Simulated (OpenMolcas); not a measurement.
# Single-point calculation of OF$_{2}$ (charge +1) (part 2 of 3)

Continued. System: OF$_{2}$ (oxygen difluoride), charge +1, multiplicity 2. Method: SVWN5/cc-pVTZ, UKS (OpenMolcas 26.06). The geometry is that of the parent species in another charge or spin state. The geometry comes from this level: PBE0-D4/def2-TZVP.

Geometry of the input (Å):
```
F  0.9533  -0.3400  0.4883
O  0.0005  0.5639  0.0620
F  -0.9538  -0.2240  -0.5503
```

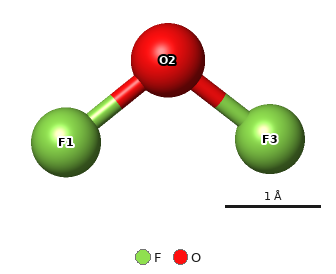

The structure (ball-and-stick view, seen at a tilt; atoms are numbered from 1 in the order of the input).

## What the program printed, continued
```
      Basis set list:
        1 F1     1s                 19 F1     3d0                37 O2     2px                55 O2     4f2-               73 F3     2pz
        2 F1     1s                 20 F1     3d1+               38 O2     2py                56 O2     4f1-               74 F3     3d2-
        3 F1     1s                 21 F1     3d1+               39 O2     2py                57 O2     4f0                75 F3     3d2-
        4 F1     1s                 22 F1     3d2+               40 O2     2py                58 O2     4f1+               76 F3     3d1-
        5 F1     2px                23 F1     3d2+               41 O2     2pz                59 O2     4f2+               77 F3     3d1-
        6 F1     2px                24 F1     4f3-               42 O2     2pz                60 O2     4f3+               78 F3     3d0
        7 F1     2px                25 F1     4f2-               43 O2     2pz                61 F3     1s                 79 F3     3d0
        8 F1     2py                26 F1     4f1-               44 O2     3d2-               62 F3     1s                 80 F3     3d1+
        9 F1     2py                27 F1     4f0                45 O2     3d2-               63 F3     1s                 81 F3     3d1+
       10 F1     2py                28 F1     4f1+               46 O2     3d1-               64 F3     1s                 82 F3     3d2+
       11 F1     2pz                29 F1     4f2+               47 O2     3d1-               65 F3     2px                83 F3     3d2+
       12 F1     2pz                30 F1     4f3+               48 O2     3d0                66 F3     2px                84 F3     4f3-
       13 F1     2pz                31 O2     1s                 49 O2     3d0                67 F3     2px                85 F3     4f2-
       14 F1     3d2-               32 O2     1s                 50 O2     3d1+               68 F3     2py                86 F3     4f1-
       15 F1     3d2-               33 O2     1s                 51 O2     3d1+               69 F3     2py                87 F3     4f0
       16 F1     3d1-               34 O2     1s                 52 O2     3d2+               70 F3     2py                88 F3     4f1+
       17 F1     3d1-               35 O2     2px                53 O2     3d2+               71 F3     2pz                89 F3     4f2+
       18 F1     3d0                36 O2     2px                54 O2     4f3-               72 F3     2pz                90 F3     4f3+

  Index Energy  Occupation Coefficients ...

    1  -24.5989    1.0000          1 F1     1s     (-0.763),    61 F3     1s     ( 0.622),

    2  -24.5988    1.0000          1 F1     1s     (-0.622),    61 F3     1s     (-0.764),

    3  -19.3098    1.0000         31 O2     1s     ( 0.983),

    4   -1.6662    1.0000          3 F1     1s     ( 0.494),    33 O2     1s     ( 0.572),    63 F3     1s     ( 0.494),

    5   -1.5308    1.0000          3 F1     1s     (-0.663),    63 F3     1s     ( 0.663),

    6   -1.2654    1.0000          3 F1     1s     ( 0.490),    33 O2     1s     (-0.800),    63 F3     1s     ( 0.490),

    7   -0.9887    1.0000          6 F1     2px    (-0.296),     9 F1     2py    ( 0.409),    36 O2     2px    ( 0.582),    42 O2     2pz    ( 0.317),
                                  66 F3     2px    (-0.297),    69 F3     2py    (-0.373),

    8   -0.9308    1.0000          6 F1     2px    (-0.400),    39 O2     2py    (-0.722),    66 F3     2px    ( 0.399),

    9   -0.9159    1.0000         12 F1     2pz    ( 0.397),    36 O2     2px    (-0.371),    42 O2     2pz    ( 0.673),    72 F3     2pz    ( 0.397),

   10   -0.7993    1.0000          6 F1     2px    ( 0.361),    12 F1     2pz    (-0.655),    66 F3     2px    (-0.361),    72 F3     2pz    ( 0.655),

   11   -0.7843    1.0000          9 F1     2py    (-0.687),    69 F3     2py    (-0.702),

   12   -0.7681    1.0000          6 F1     2px    (-0.533),     9 F1     2py    (-0.426),    12 F1     2pz    (-0.341),    66 F3     2px    (-0.533),
                                  69 F3     2py    ( 0.491),

   13   -0.7115    1.0000         12 F1     2pz    (-0.521),    36 O2     2px    (-0.393),    42 O2     2pz    ( 0.714),    72 F3     2pz    (-0.521),

   14   -0.5517    0.0000          6 F1     2px    (-0.513),    39 O2     2py    ( 0.842),    66 F3     2px    ( 0.513),

   15   -0.5232    0.0000          9 F1     2py    (-0.503),    36 O2     2px    ( 0.857),    42 O2     2pz    ( 0.467),    69 F3     2py    ( 0.467),

--

      All orbitals with orbital energies smaller than  E(LUMO)+0.5 are printed

++    Molecular orbitals:
      -------------------

      Title: UKS-DFT orbitals (beta)

      Molecular orbitals for symmetry species 1: a

      Basis set list:
        1 F1     1s                 19 F1     3d0                37 O2     2px                55 O2     4f2-               73 F3     2pz
        2 F1     1s                 20 F1     3d1+               38 O2     2py                56 O2     4f1-               74 F3     3d2-
        3 F1     1s                 21 F1     3d1+               39 O2     2py                57 O2     4f0                75 F3     3d2-
        4 F1     1s                 22 F1     3d2+               40 O2     2py                58 O2     4f1+               76 F3     3d1-
        5 F1     2px                23 F1     3d2+               41 O2     2pz                59 O2     4f2+               77 F3     3d1-
        6 F1     2px                24 F1     4f3-               42 O2     2pz                60 O2     4f3+               78 F3     3d0
        7 F1     2px                25 F1     4f2-               43 O2     2pz                61 F3     1s                 79 F3     3d0
        8 F1     2py                26 F1     4f1-               44 O2     3d2-               62 F3     1s                 80 F3     3d1+
        9 F1     2py                27 F1     4f0                45 O2     3d2-               63 F3     1s                 81 F3     3d1+
       10 F1     2py                28 F1     4f1+               46 O2     3d1-               64 F3     1s                 82 F3     3d2+
       11 F1     2pz                29 F1     4f2+               47 O2     3d1-               65 F3     2px                83 F3     3d2+
       12 F1     2pz                30 F1     4f3+               48 O2     3d0                66 F3     2px                84 F3     4f3-
       13 F1     2pz                31 O2     1s                 49 O2     3d0                67 F3     2px                85 F3     4f2-
       14 F1     3d2-               32 O2     1s                 50 O2     3d1+               68 F3     2py                86 F3     4f1-
       15 F1     3d2-               33 O2     1s                 51 O2     3d1+               69 F3     2py                87 F3     4f0
       16 F1     3d1-               34 O2     1s                 52 O2     3d2+               70 F3     2py                88 F3     4f1+
       17 F1     3d1-               35 O2     2px                53 O2     3d2+               71 F3     2pz                89 F3     4f2+
       18 F1     3d0                36 O2     2px                54 O2     4f3-               72 F3     2pz                90 F3     4f3+

  Index Energy  Occupation Coefficients ...

    1  -24.5909    1.0000          1 F1     1s     (-0.767),    61 F3     1s     ( 0.618),

    2  -24.5908    1.0000          1 F1     1s     (-0.618),    61 F3     1s     (-0.767),

    3  -19.2909    1.0000         31 O2     1s     ( 0.984),

    4   -1.6475    1.0000          3 F1     1s     ( 0.500),    33 O2     1s     ( 0.544),    63 F3     1s     ( 0.500),

    5   -1.5169    1.0000          3 F1     1s     (-0.660),    63 F3     1s     ( 0.660),

    6   -1.2385    1.0000          3 F1     1s     ( 0.479),    33 O2     1s     (-0.790),    63 F3     1s     ( 0.479),

    7   -0.9746    1.0000          6 F1     2px    (-0.301),     9 F1     2py    ( 0.415),    36 O2     2px    ( 0.561),    42 O2     2pz    ( 0.305),
                                  66 F3     2px    (-0.302),    69 F3     2py    (-0.378),

    8   -0.9143    1.0000          6 F1     2px    (-0.406),    39 O2     2py    (-0.693),    66 F3     2px    ( 0.405),

    9   -0.8745    1.0000         12 F1     2pz    ( 0.434),    36 O2     2px    (-0.324),    42 O2     2pz    ( 0.587),    72 F3     2pz    ( 0.434),

   10   -0.7736    1.0000          9 F1     2py    (-0.684),    69 F3     2py    (-0.697),

   11   -0.7723    1.0000          6 F1     2px    (-0.357),    12 F1     2pz    ( 0.647),    66 F3     2px    ( 0.357),    72 F3     2pz    (-0.647),

   12   -0.7595    1.0000          6 F1     2px    ( 0.531),     9 F1     2py    ( 0.425),    12 F1     2pz    ( 0.339),    66 F3     2px    ( 0.530),
                                  69 F3     2py    (-0.489),

   13   -0.6621    0.0000         12 F1     2pz    ( 0.482),    36 O2     2px    ( 0.412),    42 O2     2pz    (-0.747),    72 F3     2pz    ( 0.482),

   14   -0.5318    0.0000          6 F1     2px    (-0.507),    39 O2     2py    ( 0.844),    66 F3     2px    ( 0.507),

   15   -0.5038    0.0000          9 F1     2py    (-0.495),    36 O2     2px    ( 0.858),    42 O2     2pz    ( 0.467),    69 F3     2py    ( 0.460),

--

++    Molecular charges:
      ------------------

      Mulliken charges per centre and basis function type
      ---------------------------------------------------

                            F1                      O2                      F3
                     alpha        beta       alpha        beta       alpha        beta
      1s           1.9867      1.9856      1.9713      1.9697      1.9867      1.9856
      2px          0.7580      0.7119      0.5797      0.4435      0.7573      0.7113
      2pz          0.9410      0.7645      0.8682      0.4602      0.8993      0.7244
      2py          0.7833      0.7890      0.5748      0.5559      0.8257      0.8297
      3d2+         0.0019      0.0019      0.0109      0.0110      0.0017      0.0017
      3d1+         0.0018      0.0018      0.0077      0.0075      0.0023      0.0023
      3d0          0.0014      0.0014      0.0060      0.0061      0.0016      0.0016
      3d1-         0.0017      0.0016      0.0070      0.0074      0.0018      0.0017
      3d2-         0.0035      0.0035      0.0122      0.0124      0.0030      0.0030
      4f3+         0.0001      0.0001      0.0006      0.0006      0.0001      0.0001
      4f2+         0.0000      0.0000      0.0003      0.0003      0.0000      0.0000
      4f1+         0.0000      0.0001      0.0003      0.0004      0.0001      0.0001
      4f0          0.0000      0.0001      0.0002      0.0003      0.0000      0.0001
      4f1-         0.0000      0.0000      0.0003      0.0003      0.0000      0.0000
      4f2-         0.0001      0.0001      0.0005      0.0006      0.0001      0.0001
      4f3-         0.0001      0.0001      0.0005      0.0005      0.0001      0.0001
      Total        4.4798      4.2617      4.0404      3.4766      4.4798      4.2617
      Total              8.7415                  7.5170                  8.7415

      Charge            0.2585                  0.4830                  0.2585

      Total electronic charge=   25.000000

      Total            charge=    1.000000
--

++    Molecular orbitals:
      -------------------

      Title: Natural orbitals

      Molecular orbitals for symmetry species 1: a

      Basis set list:
        1 F1     1s                 19 F1     3d0                37 O2     2px                55 O2     4f2-               73 F3     2pz
        2 F1     1s                 20 F1     3d1+               38 O2     2py                56 O2     4f1-               74 F3     3d2-
        3 F1     1s                 21 F1     3d1+               39 O2     2py                57 O2     4f0                75 F3     3d2-
        4 F1     1s                 22 F1     3d2+               40 O2     2py                58 O2     4f1+               76 F3     3d1-
        5 F1     2px                23 F1     3d2+               41 O2     2pz                59 O2     4f2+               77 F3     3d1-
        6 F1     2px                24 F1     4f3-               42 O2     2pz                60 O2     4f3+               78 F3     3d0
        7 F1     2px                25 F1     4f2-               43 O2     2pz                61 F3     1s                 79 F3     3d0
        8 F1     2py                26 F1     4f1-               44 O2     3d2-               62 F3     1s                 80 F3     3d1+
        9 F1     2py                27 F1     4f0                45 O2     3d2-               63 F3     1s                 81 F3     3d1+
       10 F1     2py                28 F1     4f1+               46 O2     3d1-               64 F3     1s                 82 F3     3d2+
       11 F1     2pz                29 F1     4f2+               47 O2     3d1-               65 F3     2px                83 F3     3d2+
       12 F1     2pz                30 F1     4f3+               48 O2     3d0                66 F3     2px                84 F3     4f3-
       13 F1     2pz                31 O2     1s                 49 O2     3d0                67 F3     2px                85 F3     4f2-
       14 F1     3d2-               32 O2     1s                 50 O2     3d1+               68 F3     2py                86 F3     4f1-
       15 F1     3d2-               33 O2     1s                 51 O2     3d1+               69 F3     2py                87 F3     4f0
       16 F1     3d1-               34 O2     1s                 52 O2     3d2+               70 F3     2py                88 F3     4f1+
       17 F1     3d1-               35 O2     2px                53 O2     3d2+               71 F3     2pz                89 F3     4f2+
       18 F1     3d0                36 O2     2px                54 O2     4f3-               72 F3     2pz                90 F3     4f3+

  Index Energy  Occupation Coefficients ...

    1  -24.5766    2.0000          1 F1     1s     (-0.763),    61 F3     1s     ( 0.622),

    2  -24.5766    2.0000          1 F1     1s     ( 0.622),    61 F3     1s     ( 0.764),

    3  -19.2817    2.0000         31 O2     1s     ( 0.983),

    4   -0.8617    2.0000          3 F1     1s     (-0.257),     6 F1     2px    ( 0.510),     9 F1     2py    ( 0.387),    12 F1     2pz    ( 0.324),
                                  63 F3     1s     ( 0.256),    66 F3     2px    ( 0.510),    69 F3     2py    (-0.451),

    5   -0.9926    2.0000          3 F1     1s     (-0.358),     9 F1     2py    (-0.580),    63 F3     1s     (-0.358),    69 F3     2py    (-0.604),

    6   -1.4385    2.0000          3 F1     1s     ( 0.632),    63 F3     1s     (-0.631),

    7   -1.3821    2.0000          3 F1     1s     ( 0.568),    63 F3     1s     ( 0.568),    69 F3     2py    (-0.303),

    8   -0.7858    1.9999          6 F1     2px    ( 0.359),    12 F1     2pz    (-0.651),    66 F3     2px    (-0.359),    72 F3     2pz    ( 0.651),

    9   -1.1293    1.9999         33 O2     1s     (-0.914),    39 O2     2py    (-0.492),

   10   -0.9874    1.9998          6 F1     2px    (-0.305),     9 F1     2py    ( 0.418),    36 O2     2px    ( 0.589),    42 O2     2pz    ( 0.321),
                                  66 F3     2px    (-0.304),    69 F3     2py    (-0.380),

   11   -1.1429    1.9998          6 F1     2px    ( 0.346),    33 O2     1s     (-0.479),    39 O2     2py    ( 0.585),    66 F3     2px    (-0.348),

   12   -0.8943    1.9998         12 F1     2pz    ( 0.438),    36 O2     2px    (-0.329),    42 O2     2pz    ( 0.597),    72 F3     2pz    ( 0.438),

   13   -0.6873    1.0000         12 F1     2pz    ( 0.484),    36 O2     2px    ( 0.425),    42 O2     2pz    (-0.770),    72 F3     2pz    ( 0.484),

   14    0.3614    0.0002         37 O2     2px    (-0.588),    42 O2     2pz    (-0.958),    43 O2     2pz    ( 1.067),

   15   -0.3305    0.0002         33 O2     1s     (-0.604),    39 O2     2py    ( 1.108),

   16   -0.3613    0.0002         36 O2     2px    ( 1.129),    42 O2     2pz    ( 0.614),

   17    1.2019    0.0001         33 O2     1s     ( 1.140),    34 O2     1s     (-1.785),

   18    0.6133    0.0001          7 F1     2px    ( 0.512),    12 F1     2pz    ( 0.729),    13 F1     2pz    (-0.928),    67 F3     2px    (-0.511),
                                  72 F3     2pz    (-0.729),    73 F3     2pz    ( 0.928),

   19    1.3813    0.0000          3 F1     1s     (-0.697),     4 F1     1s     ( 0.782),    39 O2     2py    ( 0.470),    40 O2     2py    (-0.394),
                                  63 F3     1s     (-0.697),    64 F3     1s     ( 0.782),

   20    1.7050    0.0000          3 F1     1s     ( 0.756),     4 F1     1s     (-0.875),    63 F3     1s     (-0.756),    64 F3     1s     ( 0.874),

   21    1.3499    0.0000          4 F1     1s     ( 0.569),     9 F1     2py    (-0.606),    10 F1     2py    ( 0.777),    34 O2     1s     (-0.520),
                                  64 F3     1s     ( 0.570),    69 F3     2py    (-0.644),    70 F3     2py    ( 0.815),

   22    1.6061    0.0000          4 F1     1s     (-0.600),     6 F1     2px    (-0.517),     7 F1     2px    ( 0.735),     9 F1     2py    (-0.495),
                                  10 F1     2py    ( 0.544),    13 F1     2pz    ( 0.464),    64 F3     1s     ( 0.600),    66 F3     2px    (-0.517),
                                  67 F3     2px    ( 0.734),    69 F3     2py    ( 0.559),    70 F3     2py    (-0.634),

   23    6.6496    0.0000         32 O2     1s     (-3.082),    33 O2     1s     ( 5.105),    34 O2     1s     (-3.965),

   24    8.0142    0.0000          2 F1     1s     (-1.963),     3 F1     1s     ( 3.071),     4 F1     1s     (-2.265),    62 F3     1s     (-1.942),
                                  63 F3     1s     ( 3.037),    64 F3     1s     (-2.239),

   25    8.5061    0.0000          2 F1     1s     ( 2.027),     3 F1     1s     (-3.274),     4 F1     1s     ( 2.445),    62 F3     1s     (-2.048),
                                  63 F3     1s     ( 3.306),    64 F3     1s     (-2.468),
```

A run of the OpenMolcas calculation behind this (3 atoms in its input) needed 31 s of wall time on one thread of AMD EPYC 7R43 (Zen 3). Launch command: `pymolcas job.inp > job.log`. The host was shared with other jobs.
